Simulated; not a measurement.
Input file:

```
crystal:
  periodic: [false, false, false]
  atoms:
    - {symbol: C, position_ang: [-0.635937, 1.397526, 0.316048]}
    - {symbol: O, position_ang: [-1.570227, 0.327439, 0.169208]}
    - {symbol: Si, position_ang: [-0.966287, -1.210579, 0.300380]}
    - {symbol: C, position_ang: [0.812583, -1.054908, -0.276099]}
    - {symbol: Si, position_ang: [1.006681, 0.809009, -0.458350]}
    - {symbol: H, position_ang: [-0.513728, 1.654907, 1.376144]}
    - {symbol: H, position_ang: [-1.047967, 2.278378, -0.182460]}
    - {symbol: H, position_ang: [-1.819172, -2.092586, -0.533017]}
    - {symbol: H, position_ang: [-1.012131, -1.677507, 1.714601]}
    - {symbol: H, position_ang: [1.510664, -1.462133, 0.458042]}
    - {symbol: H, position_ang: [0.982145, -1.564011, -1.226651]}
    - {symbol: H, position_ang: [2.195725, 1.358370, 0.248478]}
    - {symbol: H, position_ang: [1.078153, 1.201292, -1.891424]}
basis:
  gaussian: {orbitals: def2-TZVPP}
hamiltonian: {xc: pbe0, dispersion: d4}
output: {orbitals: {seedname: orbitals}}
```

Command:

```sh
dft run in.yaml --threads 4 --pin off --events-out ev --progress --plain --max-ram 10444MiB
```

Geometry: PBE0-D4/def2-TZVP.

Level of theory: RKS PBE0-D4/def2-TZVPP.

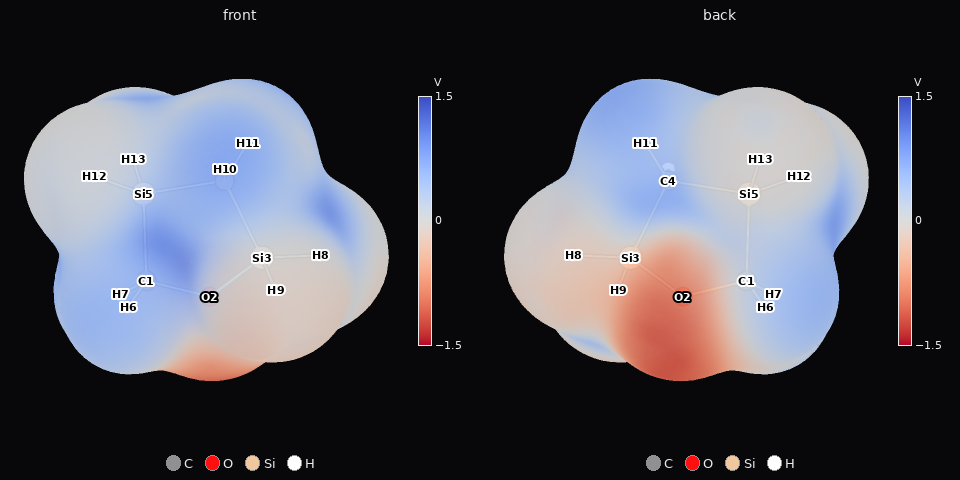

C$_{2}$H$_{8}$OSi$_{2}$ (SMILES C1O[SiH2]C[SiH2]1). The electrostatic potential painted on the density surface at 0.001 e/bohr³, seen from the front and from behind; the colour scale runs from red (negative) to blue (positive).

Q: Where is the surface potential most negative and most positive?

A: The most negative region (about −1.2 V, or −28 kcal/mol for a unit charge) lies over O2, the most positive (about +0.9 V, or +21 kcal/mol for a unit charge) over Si3 and Si5. O2 is a likely acceptor of a hydrogen bond.

Timing: the PBE0-D4/def2-TZVPP single point behind this (13 atoms in its input) took 4.4 s of wall time on 4 threads of Arm Neoverse V1. The host was shared, and the program was a development build.
